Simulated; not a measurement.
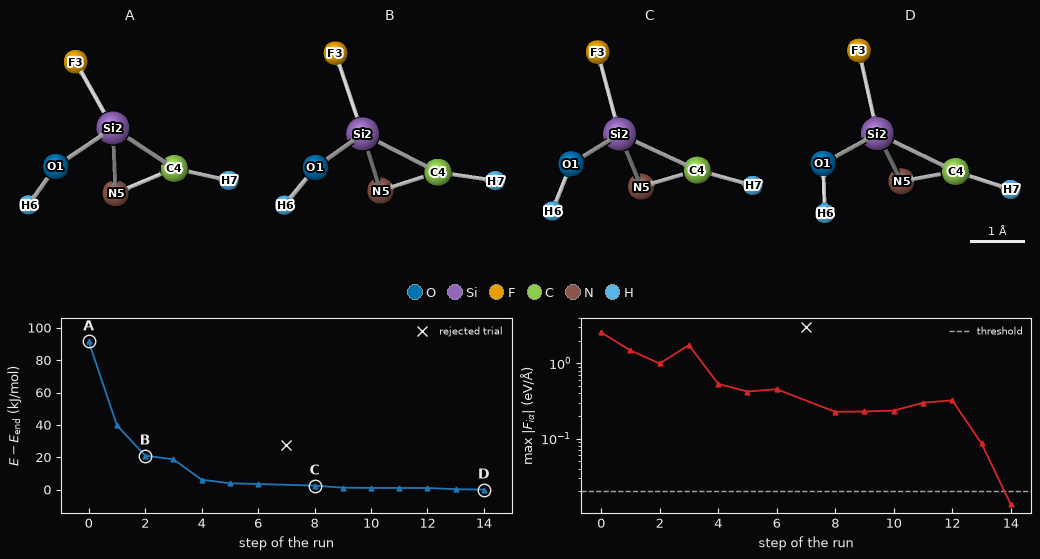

Frames of a relaxation of CH₂FNOSi, marked on the history of the run. Style: ball-and-stick. Shown at a tilt.

The run was meant to prepare an end point of a later path (hydrogen shift) calculation, from a guessed geometry; whether the relaxed structure still is that end point isn't judged here.

These are results of an electronic-structure code, RKS B3LYP/def2-SVP, not measurements.

The input:
```yaml
crystal:
  periodic: [false, false, false]
  atoms:
    - { symbol: O, position_ang: [-0.9022, -0.4192, 1.4593] }
    - { symbol: Si, position_ang: [0.1076, -0.6674, 0.2166] }
    - { symbol: F, position_ang: [1.5368, -0.903, 0.8073] }
    - { symbol: C, position_ang: [0.1196, 0.1523, -1.3243] }
    - { symbol: "N", position_ang: [0.1727, 1.0316, -0.459] }
    - { symbol: H, position_ang: [-0.9634, 0.5892, 1.6597] }
    - { symbol: H, position_ang: [-0.0098, 0.1485, -2.4053] }
basis:
  gaussian: { orbitals: def2-SVP }
hamiltonian:
  xc: b3lyp
relax:
  f_tol: 0.02
  max_steps: 50
```

Command:
```bash
dft run input.yaml --threads 2 --pin off --max-ram 3072MiB --backend cpu --events-out ev --progress --plain --runs-dir out
```

**Describe the path.**

After 13 accepted moves (14 points after the start) the energy has fallen by 91.6 kJ/mol. The largest force component goes from 2.6 to 0.013 eV/Å. The line search rejected the trial step at point 7 of the run, counted from 0. H6 moves most after the best rigid fit: 0.66 Å. By element the largest moves are H 0.66 Å, N 0.51 Å, Si 0.47 Å, O 0.30 Å, F 0.27 Å, C 0.09 Å. Near-neighbour distances that change, for instance: C4–N5 1.235 → 1.309 Å, Si2–N5 1.830 → 1.759 Å, O1–H6 1.030 → 0.965 Å, Si2–F3 1.564 → 1.607 Å. Bond angles that change, for instance: O1–Si2–N5 99.4° → 124.3°, F3–Si2–N5 104.3° → 119.4°, Si2–C4–H7 150.9° → 164.8°. The run took 13 s on 2 threads of AMD EPYC 9B45 (Zen 5), with other jobs on the host, peak memory 0.19 GiB. From step 0 to 2: N5 moves most (0.35 Å), energy −70.5 kJ/mol. From step 2 to 8: H6 moves most (0.22 Å), energy −18.5 kJ/mol. From step 8 to 14: H6 moves most (0.27 Å), energy −2.47 kJ/mol.

```
step  E − E(0), kJ/mol  largest force component, eV/Å      note
   0              0.00                         2.5666          
   1            -51.85                         1.4793          
   2            -70.54                         0.9927          
   3            -72.83                         1.7425          
   4            -85.41                         0.5336          
   5            -87.64                         0.4210          
   6            -88.08                         0.4522          
   7            -63.75                         3.0601  rejected
   8            -89.08                         0.2267          
   9            -90.35                         0.2290          
  10            -90.51                         0.2349          
  11            -90.53                         0.2990          
  12            -90.57                         0.3219          
  13            -91.29                         0.0863          
  14            -91.55                         0.0134
```
